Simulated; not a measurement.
# SiC (model cell, started as rocksalt type): heat capacity C_V against temperature, fitted and tested on a withheld row

System: SiC (model cell, started as rocksalt type), 1 Si and 1 C in the cell, space group Fm-3m. Cell as run: a = 2.868, b = 2.868, c = 2.868 Å, angles 60.0, 60.0, 60.0°, 2 atoms. From the study “Lattice dynamics of SiC (model cell, started as rocksalt type)”.

Method: DFT PBE, scalar-relativistic, plane waves, PAW; PAW set soft_1. Settings shared by all rows: cutoff 420 eV, 20×20×20 k-mesh, 4×4×4 q-mesh, Methfessel-Paxton occupations, smearing width 0.2 eV, PAW set soft 1. The starting cell was built on a prototype and not taken from a measurement, so the phase need not exist. These are harmonic frequencies at zero temperature: anharmonic shifts, linewidths and thermal expansion are left out.

Harmonic thermodynamic functions per atom, from the density of states. Interpolated from a 4×4×4 q mesh.

Results; the value marked ? is withheld:

```
temperature (K)  heat capacity C_V (J/mol-atom/K)
              0                              0.00
             50                              0.37
            100                              3.58
            200                             11.89
            300                             17.04
            400                             19.84
            500                             21.44
            600                             22.41
            700                                 ?
            800                             23.46
            900                             23.76
           1000                             23.97
```

Q: What heat capacity C_V should the row at temperature = 700 K hold? Fit a suitable law to the other rows.

**Law.** At high temperature the harmonic heat capacity approaches 3R as C_V = 3R (1 − Θ²/20T²), a straight line in 1/T², with Θ the second-moment Debye temperature. Only rows above 0.85 × 3R are used. In symbols, C_V = c0 + c1 (10⁴/T²), with heat capacity C_V in J/mol-atom/K.

**Fit.** Least squares on 5 rows: the means are 0.0211498 for 10⁴/T² and 23.008 for the value; the sums about the means are Sxx = 6.3161e-4 and Sxy = -0.0533646. So c1 = Sxy/Sxx = -84.4895 and c0 = 23.008 − c1 × 0.0211498 = 24.7949.

```
temperature (K)    10⁴/T²  computed     fit  computed − fit
            500      0.04     21.44  21.415           0.025
            600  0.027778     22.41  22.448          -0.038
            800  0.015625     23.46  23.475          -0.015
            900  0.012346     23.76  23.752           0.008
           1000      0.01     23.97  23.950           0.020
```

The intercept, 24.79, stands against 3R = 24.94 J/(mol K). From the slope, Θ = √(−20 × 10⁴ c1 / c0) = 826 K. The 1/T⁴ term that the line leaves out flattens the slope, so this Θ is somewhat low.

**Prediction.** At temperature = 700 K, 10⁴/T² = 0.020408, so the law predicts 23.071 J/mol-atom/K. The computed value is 23.04 J/mol-atom/K, 0.031 below the prediction (0.1 % of it). The row lies between fitted rows, so this is an interpolation. The miss is 1.3 times the rms residual of the fit, 0.023.

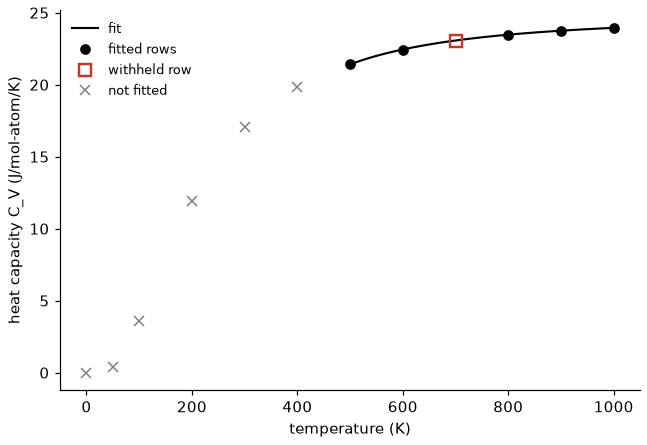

The rows, the fitted law and the withheld row.

Measured cost: 3.1 min on 4 threads of Arm Neoverse V1, shared host (DFPT phonons, PBE, SiC, 2 atoms, k-mesh 20×20×20, cutoff 420 eV, q-mesh 4×4×4).

[Logs are printed without paths, hosts, clocks, repeated set-up lines and the standing remarks that a program may print on its own settings, such as how far it seeks lower states.]

[Hosts, paths, dates, database ids (printed as entryN), source tags and the programs' standing remarks are cut or masked in the printed files.]
